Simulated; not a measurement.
Geometry relaxation, with input and output: SiH₃

SiH₃, multiplicity 2, computed with B3LYP/def2-SVP, UKS.

Figures and captions count atoms from 1; the log counts them from 0 in places.

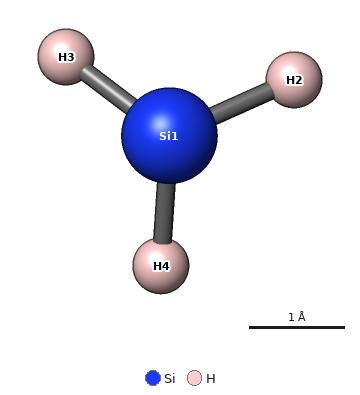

**Figure 1.** The starting structure (ball-and-stick view, seen on its broad side; atoms are numbered from 1 in the order of the input). Bond lengths as drawn: H–Si 1.49 Å.

Key numbers:

```tsv
quantity	value
outcome	converged
total energy	−291.158553 hartree
basis functions	33
largest force	0.001 eV/Å
⟨S²⟩	0.751
SCF solution under orbital rotations	stable
dipole moment	0.07 D
hardware	1 thread of Arm Neoverse V2, 24 GiB of memory available, shared host
wall time	3.3 s
peak memory	0.089 GiB
```

Input:
```yaml
crystal:
  periodic: [false, false, false]
  atoms:
    - {symbol: Si, position_ang: [-1.326900, 0.854900, -1.209200]}
    - {symbol: H, position_ang: [-2.411900, -0.065200, -0.777100]}
    - {symbol: H, position_ang: [-1.443700, 1.089800, -2.673000]}
    - {symbol: H, position_ang: [-1.505500, 2.157900, -0.508900]}
basis:
  gaussian:
    orbitals: def2-SVP
relax: {}
hamiltonian:
  xc: {name: B3LYP}
magnetization:
  spin_polarized: true
  initial_magnetization: 1
```

Command:
```bash
dft run run.yaml --threads 1 --pin off --max-ram 3480MiB --events-out events.jsonl --progress --plain --runs-dir runs
```

The program's output:
```
The last accepted step is kept in runs//last_step.txt (removed where the run ends without a failure and the disk answers)
Functional definition: B3LYP
  name "B3LYP"
  parameter a0 = 0.2
  parameter ax = 0.72
  parameter ac = 0.81
  exchange = (1 - a0 - ax)*slater_x + ax*b88_x + a0*exact_x
  correlation = (1 - ac)*vwn_rpa_c + ac*lyp_c
338 factors; integrals over basis functions are off by at most 1.6e-4 eV
mean field evaluation 1: about -7922.4629 eV, gradient 6.2e0 eV
mean field evaluation 2: about -7922.7637 eV, gradient 2.3e0 eV
mean field evaluation 4: about -7922.8130 eV, gradient 6.4e-2 eV
mean field evaluation 8: about -7922.8128 eV, gradient 8.0e-4 eV
mean field -7922.81282753 eV, -291.1580011365 hartree, gradient 2.5e-5 eV, S^2 0.751338; 0 other end points of the search recorded, 0 dependent functions left out
the calculation of the forces begins
reference -7922.81301007 eV, -291.1580078445 hartree; 9, 8 occupied and 24, 25 virtual orbitals, 338 factors
relax step   1: F+E_penalty+E_count = -7922.81282753 eV  Δ(F+E_penalty+E_count) = +0.000e0 eV  max|allowed force component| = 2.185e-1 eV/Å  Δτ_max = 0.0000 Å  (20 SCF iters, accepted)
these checks for a lower state are left out or cut short: starts, cluster_reference, orbital_swaps, neighbouring_geometries, increment
338 factors; integrals over basis functions are off by at most 1.7e-4 eV
mean field evaluation 16: about -7922.8261 eV, gradient 2.2e-5 eV
mean field -7922.82610915 eV, -291.1584892269 hartree, gradient 2.2e-5 eV, S^2 0.751559; 0 other end points of the search recorded, 0 dependent functions left out
the calculation of the forces begins
reference -7922.82629063 eV, -291.1584958961 hartree; 9, 8 occupied and 24, 25 virtual orbitals, 338 factors
relax step   2: F+E_penalty+E_count = -7922.82610915 eV  Δ(F+E_penalty+E_count) = -1.328e-2 eV  max|allowed force component| = 6.607e-2 eV/Å  Δτ_max = 0.0582 Å  (21 SCF iters, accepted)
these checks for a lower state are left out or cut short: starts, cluster_reference, orbital_swaps, neighbouring_geometries, increment
338 factors; integrals over basis functions are off by at most 1.7e-4 eV
mean field -7922.82764372 eV, -291.1585456213 hartree, gradient 9.1e-6 eV, S^2 0.751495; 0 other end points of the search recorded, 0 dependent functions left out
the calculation of the forces begins
reference -7922.82782544 eV, -291.1585522993 hartree; 9, 8 occupied and 24, 25 virtual orbitals, 338 factors
relax step   3: F+E_penalty+E_count = -7922.82764372 eV  Δ(F+E_penalty+E_count) = -1.535e-3 eV  max|allowed force component| = 1.257e-2 eV/Å  Δτ_max = 0.0135 Å  (21 SCF iters, accepted)
these checks for a lower state are left out or cut short: starts, cluster_reference, orbital_swaps, neighbouring_geometries, increment
338 factors; integrals over basis functions are off by at most 1.7e-4 eV
mean field -7922.82762294 eV, -291.1585448575 hartree, gradient 2.1e-5 eV, S^2 0.751502; 0 other end points of the search recorded, 0 dependent functions left out
the calculation of the forces begins
reference -7922.82780458 eV, -291.1585515326 hartree; 9, 8 occupied and 24, 25 virtual orbitals, 338 factors
relax step   4: F+E_penalty+E_count = -7922.82762294 eV  Δ(F+E_penalty+E_count) = +2.078e-5 eV  max|allowed force component| = 1.995e-2 eV/Å  Δτ_max = 0.0014 Å  (18 SCF iters, rejected (line search))
these checks for a lower state are left out or cut short: starts, cluster_reference, orbital_swaps, neighbouring_geometries, increment
338 factors; integrals over basis functions are off by at most 1.7e-4 eV
mean field -7922.82765192 eV, -291.1585459225 hartree, gradient 1.3e-5 eV, S^2 0.751496; 0 other end points of the search recorded, 0 dependent functions left out
the calculation of the forces begins
reference -7922.82783362 eV, -291.1585526000 hartree; 9, 8 occupied and 24, 25 virtual orbitals, 338 factors
relax step   5: F+E_penalty+E_count = -7922.82765192 eV  Δ(F+E_penalty+E_count) = -8.198e-6 eV  max|allowed force component| = 5.237e-4 eV/Å  Δτ_max = 0.0007 Å  (16 SCF iters, accepted)
338 factors; integrals over basis functions are off by at most 1.7e-4 eV
mean field evaluation 32: about -7922.8277 eV, gradient 1.3e-5 eV
```

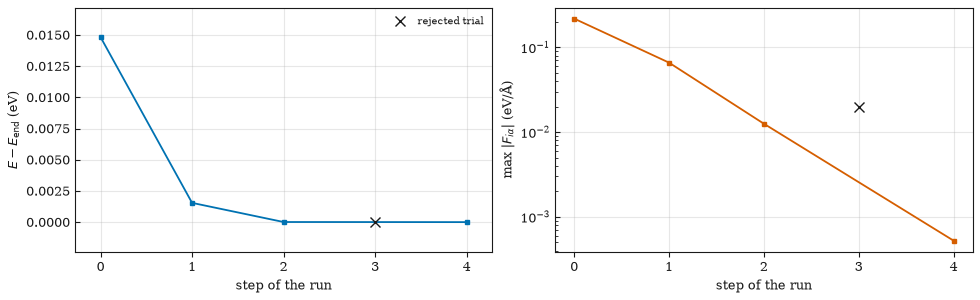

**Figure 2.** Progress of the relaxation, step by step (the first geometry is step 0 here and step 1 in the log).

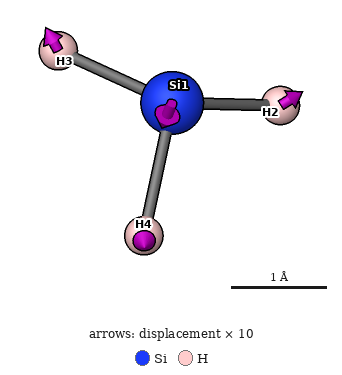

**Figure 3.** The starting structure with the displacements as pink arrows, magnified 10 times (ball-and-stick view, seen at a tilt). The two geometries are laid on each other by the best rigid fit. After 4 geometry steps the energy has fallen by 0.015 eV. The largest force component goes from 0.22 to 0.00052 eV/Å. The line search rejected the trial step at point 3 (counted from 0) and went back. The atom that moves furthest after the best rigid fit is Si1 (0.045 Å). By element the largest moves are Si 0.045 Å, H 0.031 Å. Distances before and after: Si1–H2 1.487 → 1.493 Å. Among the angles that change: H2–Si1–H4 108.5° → 111.1°, H2–Si1–H3 109.1° → 111.1°. (Atoms are counted from 1 in the order of the input.)

```
mean field -7922.82765192 eV, -291.1585459225 hartree, gradient 1.3e-5 eV, S^2 0.751496; 1 other end points of the search recorded, 0 dependent functions left out
the calculation of the forces begins
reference -7922.82783362 eV, -291.1585526000 hartree; 9, 8 occupied and 24, 25 virtual orbitals, 338 factors
Total energy: -7922.82783362 eV, -291.1585526000 hartree
Atom 0 at    -1.365865     0.875312    -1.217331 Å, force     0.000184     0.000515     0.000318 eV/Å
Atom 1 at    -2.409996    -0.092044    -0.767101 Å, force    -0.000083     0.000017    -0.000046 eV/Å
Atom 2 at    -1.425853     1.081175    -2.694736 Å, force    -0.000088    -0.000008     0.000049 eV/Å
Atom 3 at    -1.486287     2.172957    -0.489032 Å, force    -0.000012    -0.000524    -0.000321 eV/Å
Dipole moment:     0.012856    -0.005642     0.003131 e Å
```

Trajectory as extended XYZ (Å, eV, eV/Å), 5 frames, from step=1 to step=5:
```
4
Properties=species:S:1:pos:R:3:forces:R:3 step=1 energy=-7922.81283
Si   -1.3269    0.8549   -1.2092   -0.2185   0.1668  -0.0215
H    -2.4119   -0.0652   -0.7771   -0.0174  -0.1946   0.0787
H    -1.4437    1.0898   -2.6730    0.1124  -0.0455  -0.1693
H    -1.5055    2.1579   -0.5089    0.1235   0.0734   0.1121
4
Properties=species:S:1:pos:R:3:forces:R:3 step=2 energy=-7922.82611
Si   -1.3778    0.8809   -1.2201    0.0534  -0.0135   0.0178
H    -2.4096   -0.1008   -0.7639    0.0129   0.0657  -0.0276
H    -1.4203    1.0784   -2.7020   -0.0335   0.0110   0.0661
H    -1.4803    2.1789   -0.4821   -0.0327  -0.0632  -0.0563
4
Properties=species:S:1:pos:R:3:forces:R:3 step=3 energy=-7922.82764
Si   -1.3659    0.8752   -1.2174   -0.0034   0.0094   0.0028
H    -2.4102   -0.0924   -0.7670    0.0033   0.0039  -0.0020
H    -1.4258    1.0811   -2.6952   -0.0005  -0.0007   0.0065
H    -1.4862    2.1735   -0.4886    0.0006  -0.0126  -0.0074
4
Properties=species:S:1:pos:R:3:forces:R:3 step=4 energy=-7922.82762 accepted=F
Si   -1.3671    0.8758   -1.2176    0.0199  -0.0062   0.0061
H    -2.4094   -0.0918   -0.7672   -0.0136  -0.0094   0.0042
H    -1.4256    1.0810   -2.6942   -0.0030   0.0031  -0.0161
H    -1.4860    2.1725   -0.4892   -0.0034   0.0125   0.0059
4
Properties=species:S:1:pos:R:3:forces:R:3 step=5 energy=-7922.82765
Si   -1.3659    0.8753   -1.2173    0.0002   0.0005   0.0003
H    -2.4100   -0.0920   -0.7671   -0.0001   0.0000   0.0000
H    -1.4259    1.0812   -2.6947   -0.0001   0.0000   0.0000
H    -1.4863    2.1730   -0.4890    0.0000  -0.0005  -0.0003
```

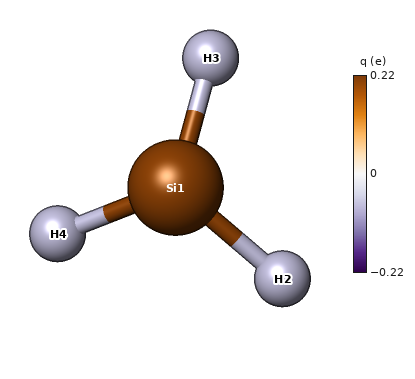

**Figure 4.** Mulliken charges, as the colour of each atom (ball-and-stick view, seen at a tilt; atoms are numbered from 1 in the order of the input). By element: Si +0.21 and H −0.07 e.
